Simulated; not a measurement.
# Li2BeSi2 (built on the sites of a database entry of SrSi2Ag2): phonon inputs changed

Aim: a phonon run on Li2BeSi2 (built on the sites of a database entry of SrSi2Ag2) at the usual settings, then tests of other inputs against it.

Main program and level: unnamed code; DFT PBEsol, scalar-relativistic, plane waves, PAW.

The structure was built from a prototype and need not be the compound's stable phase.

## Step 1: The structure

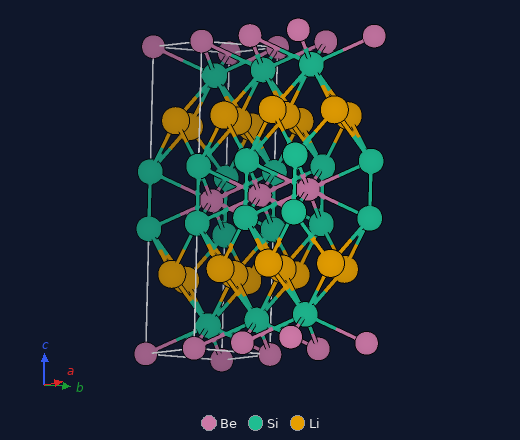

The starting structure, seen from a free direction (beryllium pink, silicon teal, lithium orange). 3×1×1 cells are drawn. This picture shows the conventional cell, with its axes. Some periodic images of atoms are drawn too.

## Step 2: Linear response at the zone centre

The cell comes from relaxations at this level that are not shown. The zone centre comes first: it holds the modes that light can see, as far as symmetry allows. No field response is asked, since the mesh shows no gap.

input.yaml

```yaml
crystal:
  lattice:
    - [-1.7192334977, 1.7192334977, 5.8929231129]
    - [1.7192334977, -1.7192334977, 5.8929231129]
    - [1.7192334977, 1.7192334977, -5.8929231129]
  atoms:
    - { symbol: Be, position: [0.0, 0.0, 0.0] }
    - { symbol: Si, position: [0.4069268842, 0.4069268842, 0.0] }
    - { symbol: Si, position: [0.5930731158, 0.5930731158, 0.0] }
    - { symbol: Li, position: [0.75, 0.25, 0.5] }
    - { symbol: Li, position: [0.25, 0.75, 0.5] }
kpoints:
  mp_grid: { grid: [16, 16, 16] }
hamiltonian:
  xc: pbesol
scf:
  occupations: { method: methfessel_paxton, width: 0.2 }
output:
  eigenvalues: true
phonons:
  method: dfpt
```

On the command line:

```sh
$ dft run input.yaml --threads 8 --pin off --max-ram 14336MiB --backend cpu --events-out ev --progress --plain --runs-dir out
```

Numbers of over 12 decimals in the logs are rounded to 6 here.

Output:

```text
zone centre: on kpoints.mp_grid the ground state, and the responses unless they are solved on pairs of k-points, stand on 621 of the mesh's 4096 k-points, reduced under 4 symmetry operations, with k and −k counted as one. Each operation leaves every solved displacement unchanged or reverses it
Engine: dft, aarch64-unknown-linux-gnu
Pseudopotentials: kind: paw
Pseudopotential: Be, paw, valence charge 2, recommended cutoff 420 eV (normal), Be.paw
Pseudopotential: Si, paw, valence charge 4, recommended cutoff 420 eV (normal), Si.paw
Pseudopotential: Li, paw, valence charge 3, recommended cutoff 420 eV (normal), Li.paw
Functional definition: PBEsol
  exchange = pbesol_x
  correlation = pbesol_c
Crystal: 5 atoms, lattice volume = 69.672 Å³
Basis set: ecut = 420 eV, 1371 PW (Γ), exchange–correlation on 90×90×90 points (8 copies of the dense FFT grid, shifted against one another)
Bands: 13, of which v1, the nominal top of the filled ones, is band 8 counted from 1 (7 counted from 0)
Symmetry: 16 space group operations
k-points: 621 of 4096 (irreducible under 4 space group operations, time reversal used)
Non-local potential: Be, projectors of the file, l = 0: 2, l = 1: 2, l = 2: 1
Non-local potential: Si, projectors of the file, l = 0: 2, l = 1: 2, l = 2: 2
Non-local potential: Li, projectors of the file, l = 0: 3, l = 1: 2, l = 2: 1
PAW form: soft (Blöchl's): semilocal exchange-correlation on the pseudo side does not see the compensation charge
PAW frozen core: Be, regenerated for the run's functional, and the local potential with it (the file was generated under x = pbe(κ = 0.804, μ = 0.219515), c = pbe(β = 0.066725))
PAW frozen core: Si, regenerated for the run's functional, and the local potential with it (the file was generated under x = pbe(κ = 0.804, μ = 0.219515), c = pbe(β = 0.066725))
PAW one-centre angular grid: Be, 110 points (default); XC on 64 Gauss nodes
PAW one-centre angular grid: Si, 110 points (default); XC on 64 Gauss nodes
PAW one-centre angular grid: Li, 110 points (default); XC on 64 Gauss nodes
Initial density: superposition of atomic densities (neutral atoms: chi_scale 0, normalization atom), corrected by the library's trained network
Initial wavefunctions: pseudopotential atomic-orbital guess
Functional: x = pbesol(κ = 0.804, μ = 0.123457), c = pbesol(β = 0.046)
SCF iter   1: F=—  HF=-1738.192169 eV  |F-HF|=—  |Δ(HF+E_count)|=         —  Δρ=2.51e-3  dr2=3.39e-3  ethr=1.77e-3  ⟨swp⟩=5.1  Hψ=50400  notcnv=0
preconditioner: auto → Kerker (q_TF=auto, 2.135 Å⁻¹)  [metal: Δε(μ)=0.004 eV  Ē_g=7.391 eV  σ=0.200 eV  W_gap=0.02  n_scr=12 (ndim 8)  ℏωp=15.4 eV  f_vac=0.000  D(μ)=0.90/eV (n_scr^D=2)]
SCF iter   2: F=—  HF=-1738.190785 eV  |F-HF|=—  |Δ(HF+E_count)|=   1.38e-3  S|Δr|=    0.00e0  Δρ=1.32e-3  dr2=9.72e-4  ethr=2.12e-5  ⟨swp⟩=2.4  Hψ=17461  notcnv=0
SCF iter   3: F=—  HF=-1738.190498 eV  |F-HF|=—  |Δ(HF+E_count)|=   2.87e-4  S|Δr|=    0.00e0  Δρ=3.45e-4  dr2=8.00e-5  ethr=6.07e-6  ⟨swp⟩=2.5  Hψ=10823  notcnv=0
SCF iter   4: F=—  HF=-1738.190492 eV  |F-HF|=—  |Δ(HF+E_count)|=   6.73e-6  S|Δr|=    0.00e0  Δρ=8.77e-5  dr2=6.45e-6  ethr=5.00e-7  ⟨swp⟩=1.4  Hψ=8987  notcnv=0
SCF iter   5: F=—  HF=-1738.190491 eV  |F-HF|=—  |Δ(HF+E_count)|=   9.22e-7  S|Δr|=    0.00e0  Δρ=1.34e-5  dr2=1.98e-7  ethr=4.03e-8  ⟨swp⟩=2.0  Hψ=10706  notcnv=0
SCF iter   6: F=—  HF=-1738.190483 eV  |F-HF|=—  |Δ(HF+E_count)|=   7.83e-6  S|Δr|=    0.00e0  Δρ=1.65e-6  dr2=2.61e-9  ethr=1.24e-9  ⟨swp⟩=2.2  Hψ=9506  notcnv=0
SCF iter   7: F=—  HF=-1738.190483 eV  |F-HF|=—  |Δ(HF+E_count)|=  2.04e-10  S|Δr|=    0.00e0  Δρ=3.39e-7  dr2=1.20e-10  ethr=1.63e-11  ⟨swp⟩=2.3  Hψ=10896  notcnv=0
SCF iter   8: F=-1738.190483 eV  HF=-1738.190483 eV  |F-HF|=4.55e-13  |Δ(HF+E_count)|=  1.59e-11  S|Δr|=    0.00e0  Δρ=4.46e-8  dr2=1.30e-12  ethr=1.00e-12  ⟨swp⟩=7.1  Hψ=35385  notcnv=0
SCF 1 converged in 8 iterations: F = -1738.190483 eV  dr2 = 1.30e-12
  greatest PAW one-centre occupation: 1.000 electrons in one spin orbital (limit 2), on the Li atom at site 4 (counted from 0), in its partial waves of l = 0
DFPT response loops at Γ: preconditioner auto → Kerker (q_TF=auto, 2.135 Å⁻¹) (partly filled bands, converged f_vac=0.000); β = 1.00, the filter's whole step (`scf.mixing.beta` (0.50) is not read by the response loops under this deck's `scf.mixing.preconditioner`; to damp them name `kerker` or `kerker_dos`, under which they read `scf.mixing.beta`, and type it under 1.00, their step now; both keys bind the ground state too); Broyden in place of MSR1
SCF converged after 8 iterations
Stability not checked: this state was not tested for a lower state beside it, because cold or Methfessel-Paxton smearing, or corrected tetrahedra, fill the levels in a way that the test cannot read (fill_not_monotonic; see scf.lower_state_search)
Free energy (F): -1738.190483 eV
Harris-Foulkes:  -1738.190483 eV  (|F-HF|=4.55e-13)
Internal energy: -1738.193221 eV  (E = F + TS)
E sigma→0 (E₀):  -1738.191167 eV
Entropy (-TS):   0.002738 eV (0.548 meV/atom)
Fermi energy:    5.971873 eV
Step filling:    the computed levels leave a gap of 0.0083 eV = 0.0 smearing widths at the electron count; against every level under it full and every level over it empty, smearing changes F+E_penalty+E_count by +0.388 meV and its σ→0 estimate by -0.296 meV
--- Per-component energies (eV) ---
  E_band       = -141.390380
  E_kinetic    = 142.275210
  E_local      = -265.080314  (includes V_loc(G=0)·N_el)
  E_nonlocal   = -9.507695
  E_hartree    = 80.546086
  E_xc         = -149.492662
  E_vxc        = -141.099838  (∫ρ·V_xc dr)
  E_paw        = -1093.726324  (= ΣΔE_a)
  E_vpaw       = -29.069944  (= ΣTr[D̂ρ^β])
  E_aug_tail   = 0.000032  (compensation charges beyond the density's cutoff)
  E_ewald      = -443.280206
  E_core_change = 0.072653  (= ΣΔE_core)
  E_smearing   = 0.002738  (= −TS)
  E_closure    = 0.000000  (closes the sum)
  Σ components = -1738.190483   (vs F -1738.190483, Δ=0.00e0)
--- Band table (eV; the first three rows and the last of 621) ---
  k-point 0: bands = [... 4 lower, 1.4856, 5.5474, 5.5474, 7.7377, 7.7377, 8.0475, 8.4013, 9.5999, ... 1 higher]
  k-point 1: bands = [... 4 lower, 1.5350, 5.1233, 5.1569, 6.9032, 7.5552, 8.5995, 9.1820, 10.1415, ... 1 higher]
  k-point 2: bands = [... 4 lower, 1.6787, 4.3482, 4.3504, 5.8850, 7.1040, 9.7193, 10.0271, 11.3250, ... 1 higher]
  k-point 620: bands = [... 4 lower, 3.0388, 5.2547, 5.2547, 6.5280, 7.7647, 9.5568, 9.5568, 9.8824, ... 1 higher]
--- Phonons (Γ-DFPT): 6 representative perturbations + reference, on 621 of 4096 k-points (Σ response iterations 18) ---
  k mesh reduced under 4 symmetry operations, with k and −k counted as one. Each operation leaves every solved displacement unchanged or reverses it
  ASR residual: 1.400e-5 → 0.000e0 eV/Å²; symmetrization residual: 5.309e-7 eV/Å²
  ASR residual per site (eV/Å²): 1.22e-5 1.26e-5 1.26e-5 1.40e-5 1.40e-5
  Γ frequencies (cm⁻¹): 0.00 0.00 0.00 98.22 98.22 102.67 134.15 134.15 285.47 285.47 325.27 457.17 510.71 510.71 561.96
  non-analytic LO–TO correction: not included (Born effective charges unavailable; polar crystals: no LO–TO splitting at Γ)
```

The job ended after 59 s (8 threads of Arm Neoverse V2, shared host; peak memory 2.3 GiB).

This step gave:

| Property | Result |
| --- | --- |
| volume per atom | 13.93 Å³ |
| gap on the k-mesh | 0 eV |
| sum-rule residual before enforcement | 1.40e-5 eV/Å² |
| point group | 4/mmm |
| highest optical mode at the zone centre (no LO-TO term) | 562.0 cm⁻¹ |
| lowest optical zone-centre mode | 98.22 cm⁻¹ |

Patterns of degenerate modes are one choice out of their space. Modes at Γ, with each element's share of the kinetic energy:

```csv
mode,frequency (cm⁻¹),symmetry,Be %,Si %,Li %
1,0.0,acoustic,11,71,18
2,0.0,acoustic,11,71,18
3,0.0,acoustic,11,71,18
4,98.2,Eg,0,98,2
5,98.2,Eg,0,98,2
6,102.7,A2u,85,4,11
7,134.2,Eu,88,6,6
8,134.2,Eu,88,6,6
9,285.5,Eu,1,22,77
10,285.5,Eu,1,22,77
11,325.3,B1g,0,0,100
12,457.2,A2u,3,25,72
13,510.7,Eg,0,2,98
14,510.7,Eg,0,2,98
15,562.0,A1g,0,100,0
```

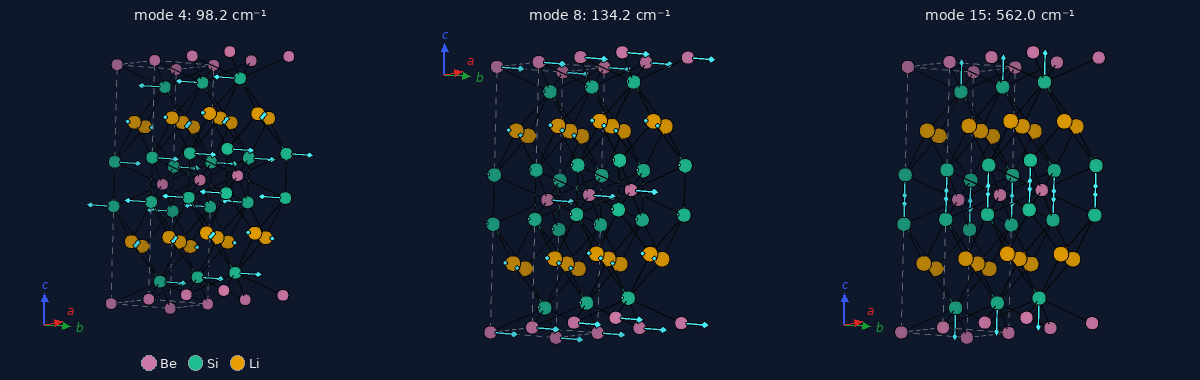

Displacement patterns of modes 4, 8 and 15 at Γ; arrows are exaggerated. 3×1×1 conventional cells are drawn. Some periodic images of atoms are drawn too.

Before it was imposed, the acoustic sum rule was missed by 1.4e-5 eV/Å². Small misses are needed for a sound result but don't prove that mesh and cutoff are converged. The lowest optical mode is real, 98.2 cm⁻¹.

## Step 3: Response at finite wavevector

Stability and thermal properties need the whole zone. Linear response on a 2×2×2 q mesh gives force constants as far as a supercell of that size would.

input.yaml: that of step 2 with these lines changed.

```diff
@@ -21 +21,10 @@
   method: dfpt
+  qmesh: [2, 2, 2]
+  temperatures: { t_max: 1000, t_step: 50 }
+  qpath:
+    path:
+      - [[0.0, 0.0, 0.0], [0.0, 0.0, 0.5], [0.25, 0.25, 0.25], [0.0, 0.5, 0.0], [0.0, 0.0, 0.0], [0.5, 0.5, -0.5], [0.27127885, 0.72872115, -0.27127885]]
+      - [[-0.27127885, 0.27127885, 0.27127885], [0.0, 0.0, 0.0]]
+      - [[0.0, 0.0, 0.5], [-0.0425577, 0.0425577, 0.5]]
+      - [[0.5, 0.5, -0.0425577], [0.5, 0.5, -0.5]]
+    npoints: 10
```

Output:

```text
Warning: phonons: the dynamical matrix that this run interpolates holds no multipole term above the dipole-dipole one, and a site of this crystal is no centre of inversion, so its interpolated transverse optical and acoustic branches and sound speeds can stay off near Gamma, and the density of states and the thermodynamics with them. What a run solves at a wave vector of phonons.qpoints, Gamma apart, where the deck admits one, is free of this, and under fd what a larger phonons.supercell samples
[...]
Crystal: 5 atoms, lattice volume = 69.672 Å³
Basis set: ecut = 420 eV, 1371 PW (Γ), exchange–correlation on 90×90×90 points (8 copies of the dense FFT grid, shifted against one another)
Bands: 13, of which v1, the nominal top of the filled ones, is band 8 counted from 1 (7 counted from 0)
Symmetry: 16 space group operations
k-points: 349 of 4096
[...]
SCF iter   1: F=—  HF=-1738.192167 eV  |F-HF|=—  |Δ(HF+E_count)|=         —  Δρ=2.52e-3  dr2=3.39e-3  ethr=1.77e-3  ⟨swp⟩=5.1  Hψ=28296  notcnv=0
[...]
SCF iter   8: F=-1738.190483 eV  HF=-1738.190483 eV  |F-HF|=2.27e-13  |Δ(HF+E_count)|=  1.48e-11  S|Δr|=    0.00e0  Δρ=4.35e-8  dr2=1.22e-12  ethr=1.00e-12  ⟨swp⟩=7.0  Hψ=19779  notcnv=0
SCF 1 converged in 8 iterations: F = -1738.190483 eV  dr2 = 1.22e-12
[...]
iter 1 solved again at ethr=1.97e-6 eV; its pass at ethr=3.10e-3 eV (dr2=3.16e-4 eV) is discarded
SCF iter   1: F=—  HF=-1738.190490 eV  |F-HF|=—  |Δ(HF+E_count)|=         —  Δρ=2.37e-6  dr2=3.29e-9  ethr=1.97e-6  ⟨swp⟩=2.3  Hψ=38329  notcnv=0
eigensolver tolerance schedule: the retry pair's looser diagonalisation over-reported the residual by 95830.33 of it (diagonalisation noise at an unbounded share of the residual, at the tolerance the schedule requests for it); recorded, not acted on — ethr = c·dr2/N_el stays at c = 1.0e-1
[...]
SCF iter   2: F=—  HF=-1738.190483 eV  |F-HF|=—  |Δ(HF+E_count)|=   7.41e-6  S|Δr|=    0.00e0  Δρ=1.08e-6  dr2=6.79e-10  ethr=2.06e-11  ⟨swp⟩=3.2  Hψ=9805  notcnv=0
[...]
SCF iter   7: F=-1738.190483 eV  HF=-1738.190483 eV  |F-HF|=3.41e-12  |Δ(HF+E_count)|=  5.46e-12  S|Δr|=    0.00e0  Δρ=9.87e-8  dr2=5.33e-12  ethr=1.00e-12  ⟨swp⟩=2.0  Hψ=8418  notcnv=0
SCF 2 converged in 7 iterations: F = -1738.190483 eV  dr2 = 5.33e-12
phonons: the bands overlap, so this run is a metal and interpolates without the dipole-dipole term. If the crystal is really an insulator or semiconductor, its LO-TO splitting is missing
NSCF: frozen V_eff on 349 k-points
WARN: eigensolver did not converge in 13 slots of this pass, the one above among them; of largest residual over every band (k=3): 1 band(s) unlocked (lowest unlocked band 12, counted from 0; max residual 6.43e-4 eV among the unlocked bands, 6.43e-4 eV over every band); of lowest unlocked band (k=1): band 12
[...]
DFPT response loops at q = (0, 0, 0) (fractional): preconditioner auto → Kerker (q_TF=auto, 2.135 Å⁻¹) (partly filled bands, converged f_vac=0.000); β = 1.00, the filter's whole step (`scf.mixing.beta` (0.50) is not read by the response loops under this deck's `scf.mixing.preconditioner`; to damp them name `kerker` or `kerker_dos`, under which they read `scf.mixing.beta`, and type it under 1.00, their step now; both keys bind the ground state too); Broyden in place of MSR1
[...]
SCF converged after 8 iterations
[...]
Free energy (F): -1738.190483 eV
[...]
Internal energy: -1738.193221 eV  (E = F + TS)
E sigma→0 (E₀):  -1738.191167 eV
Entropy (-TS):   0.002738 eV (0.548 meV/atom)
Fermi energy:    5.971873 eV
[...]
--- Band table (eV; the first three rows and the last of 349) ---
  k-point 0: bands = [... 4 lower, 1.4856, 5.5474, 5.5474, 7.7377, 7.7377, 8.0475, 8.4013, 9.5999, ... 1 higher]
  k-point 1: bands = [... 4 lower, 1.5350, 5.1233, 5.1569, 6.9032, 7.5552, 8.5995, 9.1820, 10.1415, ... 1 higher]
  k-point 2: bands = [... 4 lower, 1.6787, 4.3482, 4.3504, 5.8850, 7.1040, 9.7193, 10.0271, 11.3250, ... 1 higher]
  k-point 348: bands = [... 4 lower, 3.0388, 5.2547, 5.2547, 6.5280, 7.7647, 9.5568, 9.5568, 9.8824, ... 1 higher]
--- Phonons (Γ-DFPT): 6 representative perturbations + reference (Σ response iterations 18) ---
  ASR residual: 1.324e-5 → 0.000e0 eV/Å²; symmetrization residual: 8.050e-7 eV/Å²
  ASR residual per site (eV/Å²): 1.21e-5 1.32e-5 1.32e-5 1.29e-5 1.29e-5
[...]
--- Phonons (arbitrary-q DFPT): 4 irreducible q on the 2×2×2 mesh ---
  q = [0.0000, 0.0000, 0.0000] (star 1, of the zone-centre solve; hermiticity 8.48e-8, symmetrization 2.24e-15): 0.00 0.00 0.00 98.22 98.22 102.67 134.15 134.15 285.47 285.47 325.27 457.17 510.71 510.71 561.96
  q = [0.0000, 0.0000, -0.5000] (star 2, 6 solved perturbations in 5157 linear systems a pass and spin channel, the states on 1098 of 4096 k-point pairs; hermiticity 7.66e-8, symmetrization 3.98e-14): -143.70 -129.39 -82.37 93.30 111.20 164.94 174.17 179.36 184.16 248.09 368.45 389.15 496.43 549.16 599.02
  q = [0.0000, -0.5000, 0.0000] (star 4, 9 solved perturbations on 1098 of 4096 k-point pairs; hermiticity 7.21e-8, symmetrization 4.60e-14): -106.32 -96.86 -65.53 -56.03 77.66 121.34 140.63 196.68 351.06 393.60 400.53 406.23 408.03 419.30 563.38
[...]
sum rule: each row above includes the acoustic sum rule's correction from the zone centre's row sums; it moved no ω² by more than (0.71 cm⁻¹)²
  mesh force constants: q→R imaginary residual 3.11e-18; ASR residual 1.324e-5 → 0.000e0 eV/Å²; symmetrization residual 1.421e-14 eV/Å²
  interpolated dispersion: 94 rows × 15 modes
  density of states and harmonic sums: on the 20×20×26 q-mesh, interpolated from the force constants of a 2×2×2 supercell (no non-analytic term)
  largest difference from the sums on the solved wave vectors: F 1.85e-1 eV, S 2.39e-4 and C_V 5.78e-5 eV/K
  zero-point energy: 0.219086 eV/cell   skipped modes (ω ≤ 0): 7240, of them read as no rigid motion or as one in doubt: 7237 (2.745e0 modes/cell left out, lowest -143.70 cm⁻¹)   left out of the sums: 1.83e-1 of the cell's modes: C_V's classical limit lies that fraction below 3 k_B per atom; for a crystal, a wire or a layer, F and S can be off by more, and a phonons.interpolated_qmesh denser along its periods is the remedy for the sampling
```

It took 5.1 min on 8 threads; peak memory 2.6 GiB; 39 min of CPU time.

Numbers from this step:

- sum-rule residual before enforcement: 1.32e-5 eV/Å²
- lowest frequency on the path: -143.7 cm⁻¹
- highest frequency on the path or at a solved wavevector: 599.0 cm⁻¹
- lowest mode on the q mesh (acoustic modes at Γ apart): -143.7 cm⁻¹

Frequencies (cm⁻¹) solved at each irreducible wavevector; negative means imaginary. Frequencies by wavevector, by row:

```csv
q in reciprocal lattice units,star,mode 1,mode 2,mode 3,mode 4,mode 13,mode 14,mode 15
0 0 0,1,0,0,0,98.2,510.7,510.7,562
0 0 -0.5,2,-143.7,-129.4,-82.4,93.3,496.4,549.2,599
0 -0.5 0,4,-106.3,-96.9,-65.5,-56,408,419.3,563.4
-0.5 -0.5 -0.5,1,-64.8,-64.8,87.4,87.4,513.7,513.7,595
```

Symmetry leaves 4 wavevectors to solve. The lowest mode among them, the acoustic zeros apart, lies at q = (0, 0, -0.5) and is imaginary, 143.7i cm⁻¹, so the energy falls along it.

(Part 1 of 2 ends here.)

[Logs are printed without paths, hosts, clocks, repeated set-up lines and the standing remarks that a program may print on its own settings, such as how far it seeks lower states.]

[Hosts, paths, dates, database ids (printed as entryN), source tags and the programs' standing remarks are cut or masked in the printed files.]
